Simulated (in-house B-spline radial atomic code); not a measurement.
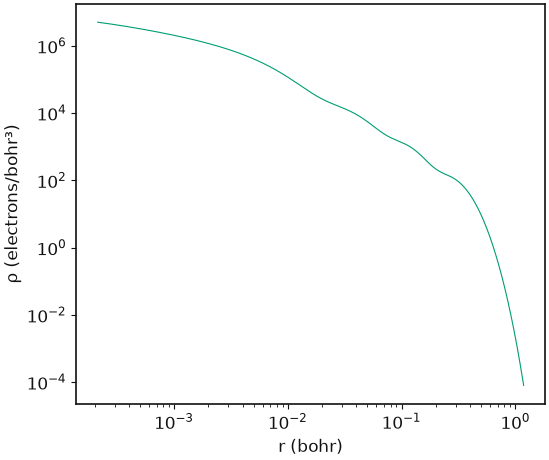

System: the Pu³⁶⁺ ion, configuration [Ar] 3d10 4s1 4p6 4d10 4f13 (open shells shared over both j by 2j + 1). Computed with an in-house B-spline radial code: Dirac-Hartree-Fock, average of configuration, Fermi nucleus, basis-set limit.

The plot shows the electron density ρ(r) on a logarithmic scale.

**What does the plot show?**

The density falls from 5.0×10⁶ electrons/bohr³ at the inner end (r = 0.00021 bohr) to 0.001 at r = 1.04 bohr, a common measure of the size of an atom or ion. The steps in the slope mark the shells; the radial density has its minima at 0.018, 0.073 and 0.21 bohr.

Cost: the calculation behind this took 0.8 s on one thread (processor not recorded).
